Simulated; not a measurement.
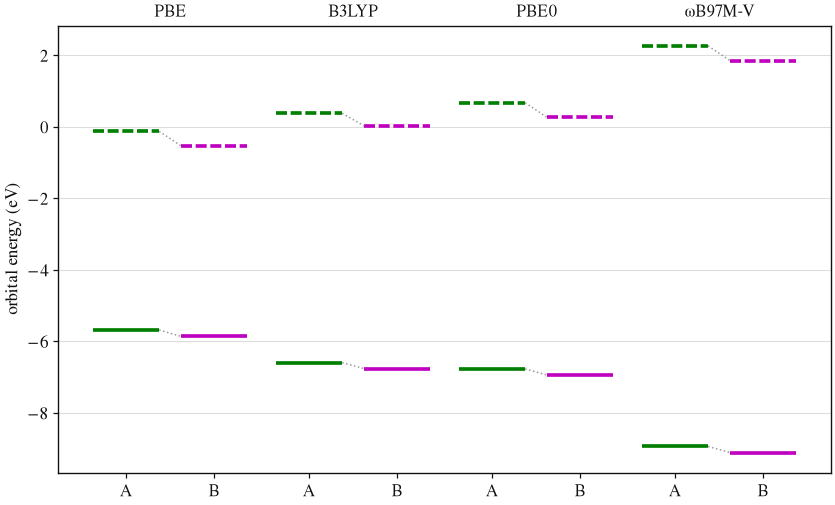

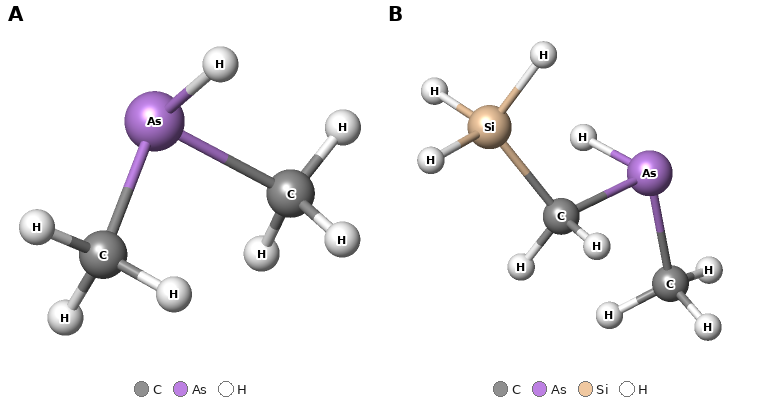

One change: A, C₂H₇As (SMILES C[AsH]C), becomes B, C₂H₉AsSi (SMILES C[AsH]C[SiH3]). H on C is replaced by SiH₃. HOMO (solid) and LUMO (dashed) computed in def2-TZVPP at PBE0-D4/def2-TZVP geometries, both minima by their frequencies, gas phase. Empty levels above zero depend strongly on the basis.

### What does the change do to HOMO and LUMO?

PBE: the HOMO falls by 0.18 eV, the LUMO falls by 0.41 eV, and the separation goes from 5.55 to 5.33 eV. B3LYP: the HOMO falls by 0.17 eV, the LUMO falls by 0.35 eV, and the separation goes from 6.98 to 6.79 eV. PBE0: the HOMO falls by 0.17 eV, the LUMO falls by 0.41 eV, and the separation goes from 7.44 to 7.21 eV. ωB97M-V: the HOMO falls by 0.17 eV, the LUMO falls by 0.42 eV, and the separation goes from 11.20 to 10.96 eV.

### Do the functionals agree on the effect?

They agree on the direction for both levels; the HOMO shift lies between −0.18 and −0.17 eV and the LUMO shift between −0.42 and −0.35 eV, while the separations themselves differ by up to 5.6 eV between functionals.

Note: one conformer of each flexible molecule.
